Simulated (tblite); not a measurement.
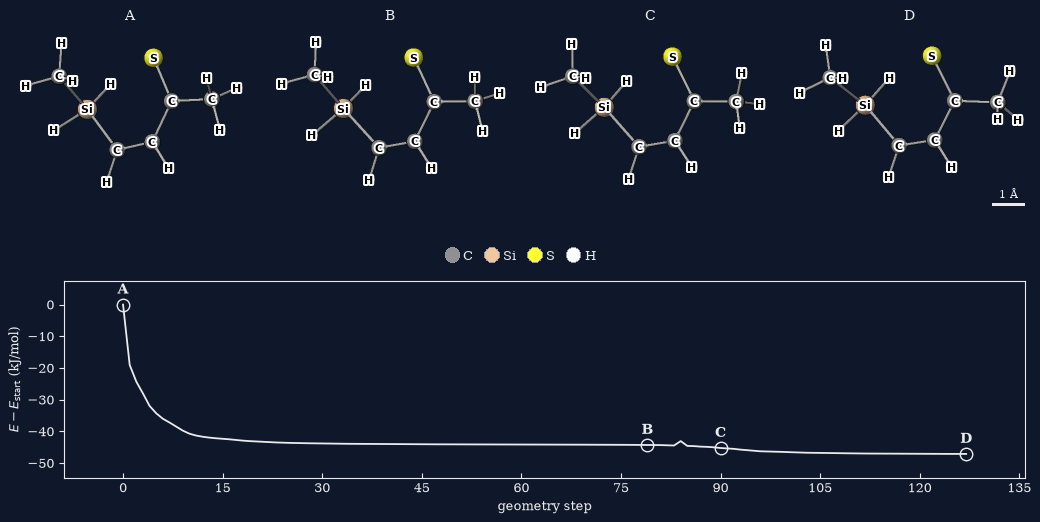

Frames of a relaxation of C$_{5}$H$_{10}$SSi, marked on the history of the run. A ball-and-stick model, seen from a free direction.

These are results of tblite, GFN2-xTB geometry optimisation, gas phase, not measurements. 

### Describe the path.

An H atom moves most after the best rigid fit: 1.08 Å. Largest moves by element: H 1.08 Å, S 0.52 Å, C 0.29 Å, Si 0.16 Å. Among the contacts that change: S–Si 2.858 → 3.078 Å, C–Si 1.805 → 1.893 Å, C–H 1.130 → 1.086 Å, C–Si 1.863 → 1.902 Å. Among the angles between lasting bonds that change: Si–C–C 121.8° → 128.9°, Si–C–H 120.7° → 115.1°, C–C–H 106.5° → 110.7°. Groups turn about C–C by about 60°. The energy falls by 47.1 kJ/mol in 127 geometry steps. Cost: 1.6 s on 1 thread of Arm Neoverse N1, on a shared host. From step 0 to 79: an H atom moves most (0.28 Å), energy −44.3 kJ/mol. From step 79 to 90: an H atom moves most (0.36 Å), energy −0.97 kJ/mol. From step 90 to 127: an H atom moves most (0.53 Å), energy −1.87 kJ/mol.

| step | E − E(0), kJ/mol |
| --- | --- |
| 0 | 0.00 |
| 1 | -19.01 |
| 2 | -24.29 |
| 3 | -28.03 |
| 4 | -31.95 |
| 5 | -34.28 |
| 6 | -36.00 |
| 7 | -37.18 |
| 8 | -38.46 |
| 9 | -39.74 |
| 10 | -40.70 |
| 16 | -42.47 |
| 22 | -43.36 |
| 28 | -43.73 |
| 35 | -43.91 |
| 41 | -43.99 |
| 47 | -44.06 |
| 53 | -44.09 |
| 59 | -44.11 |
| 65 | -44.15 |
| 72 | -44.19 |
| 78 | -44.25 |
| 84 | -43.04 |
| 90 | -45.22 |
| 96 | -46.26 |
| 102 | -46.65 |
| 109 | -46.89 |
| 115 | -47.00 |
| 121 | -47.06 |
| 127 | -47.09 |
